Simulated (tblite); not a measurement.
# C₈H₁₆AlNO: frequency calculation

- system: C₈H₁₆AlNO, SMILES CC#[N+][AlH-]([O]CC)[CH]1CCC1
- method: GFN2-xTB harmonic vibrations, gas phase (tblite 0.8.0)

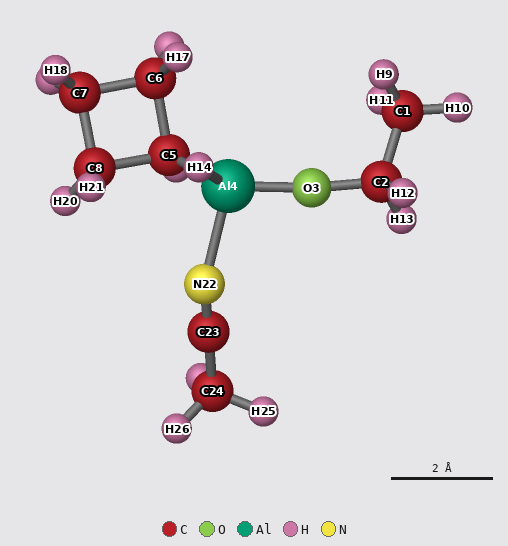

Figure 1. The structure (ball-and-stick view, seen at a tilt; atoms are numbered from 1 in the order of the input). Sticks mark near contacts.

**Input file**
```
{"job": {"kind": "ir", "xc": "GFN2-xTB", "basis": "xTB"}, "charge": 0, "multiplicity": 1}
C      3.445165     0.169964     0.182680
C      2.925526    -1.062700    -0.549104
O      1.552712    -1.200254    -0.399011
Al    -0.073246    -1.259201    -0.077247
C     -1.334466     0.290818    -0.398770
C     -1.425043     1.146066     0.894666
C     -2.917147     0.821599     1.001546
C     -2.772008    -0.212006    -0.117932
H      3.227334     0.082113     1.244224
H      4.518638     0.268409     0.041434
H      2.946973     1.058299    -0.198345
H      3.422399    -1.959647    -0.155231
H      3.166915    -0.983200    -1.619101
H     -0.464565    -2.081547     1.160775
H     -1.329325     0.947693    -1.275982
H     -1.172332     2.202228     0.796960
H     -0.845885     0.724395     1.720644
H     -3.251201     0.435806     1.964768
H     -3.554936     1.661064     0.722952
H     -3.488720    -0.134828    -0.937054
H     -2.781931    -1.239870     0.258129
N     -0.766275    -2.352194    -1.616536
C     -0.857572    -2.458747    -2.755852
C     -0.989872    -2.593392    -4.169463
H     -0.028917    -2.880154    -4.596087
H     -1.733076    -3.355539    -4.403635
H     -1.301852    -1.638836    -4.593550
```

The first line tells a small driver script what to run in tblite; the rest is the geometry in Å.

Hardware: 1 CPU thread, shared host.

Launched with:
```bash
OMP_NUM_THREADS=1 python <driver script> task.json out
```

**The program's output**
```
mode    cm-1     km/mol
  1     -12.6      1.07
  2      19.9      5.29
  3      22.6      0.34
  4      29.4      0.14
  5      43.2      3.90
  6      49.5      0.39
  7      75.5      1.31
  8      91.2      0.09
  9     114.7      1.36
 10     135.2      2.18
 11     161.8      1.34
 12     187.3      6.08
 13     200.6      5.95
 14     251.6      4.36
 15     307.6     12.92
 16     368.4      3.15
 17     381.6      0.99
 18     423.1      3.43
 19     516.0     52.21
 20     529.4    259.10
 21     611.7     27.30
 22     697.5    142.86
 23     733.2     90.02
 24     809.1      7.02
 25     824.8      3.66
 26     833.2      3.81
 27     936.1     11.86
 28     981.3      7.98
 29     984.8      6.28
 30     986.4      9.83
 31     989.8     22.02
 32    1001.3     19.72
 33    1009.7     34.62
 34    1021.9      6.03
 35    1051.0      0.72
 36    1086.1      1.25
 37    1089.6      5.55
 38    1154.5      4.34
 39    1182.3      1.83
 40    1187.6      0.46
 41    1212.5     33.28
 42    1222.0    274.19
 43    1228.4      0.73
 44    1257.7      0.24
 45    1259.5      0.26
 46    1264.1      0.09
 47    1268.0      0.03
 48    1342.0      5.83
 49    1356.3     41.34
 50    1396.1      4.72
 51    1397.4     19.40
 52    1398.9     17.87
 53    1472.4      1.87
 54    1474.9      1.36
 55    1476.8      2.51
 56    1489.6      2.19
 57    1494.9      2.10
 58    1496.3      0.55
 59    1809.0    240.55
 60    2354.0    120.87
 61    2860.4     69.73
 62    2891.3     58.83
 63    2892.7     80.74
 64    2912.0     30.76
 65    2925.9     42.61
 66    2957.4     51.88
 67    2968.6     78.00
 68    2979.5    117.15
 69    2987.3    109.55
 70    3010.3      0.39
 71    3013.1      0.23
 72    3017.0      0.70
 73    3033.2     36.03
 74    3037.3     39.05
 75    3042.7     30.45
ZPE 575.957  H(298)-E 621.102  G(298)-E 461.667 kJ/mol  S 534.75 J/(mol K)
```

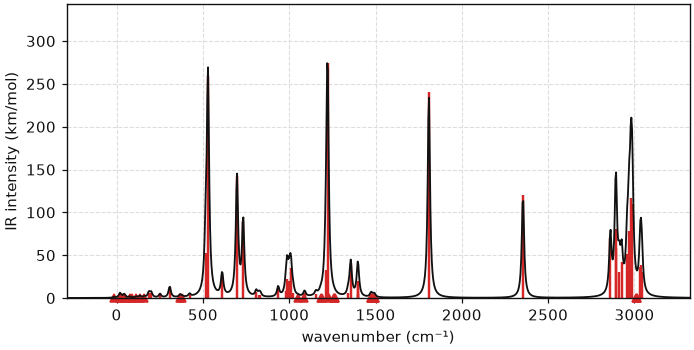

Figure 2. Harmonic infrared spectrum, unscaled: sticks (degenerate modes added up, dark ones marked on the axis) with a Lorentzian envelope of 16 cm⁻¹ full width, scaled to the tallest stick; imaginary modes are drawn at negative wavenumbers. 75 modes from 13i to 3043 cm⁻¹, 1 imaginary beyond 8i (13i cm⁻¹): not a clean minimum; so soft a mode can be a shallow saddle, an incomplete relaxation or noise of the force constants. The strongest line is at 1222 cm⁻¹ (274 km/mol).

**Results in brief**

| quantity | value |
| --- | --- |
| outcome | converged |
| total energy | −907.9771 eV |
| zero-point energy | 137.6570 kcal/mol |
| wall time | 1.7 s |
| peak memory | 0.33 GiB |

Hardware: one thread of Intel Xeon 6975P-C. The machine was shared with other jobs.
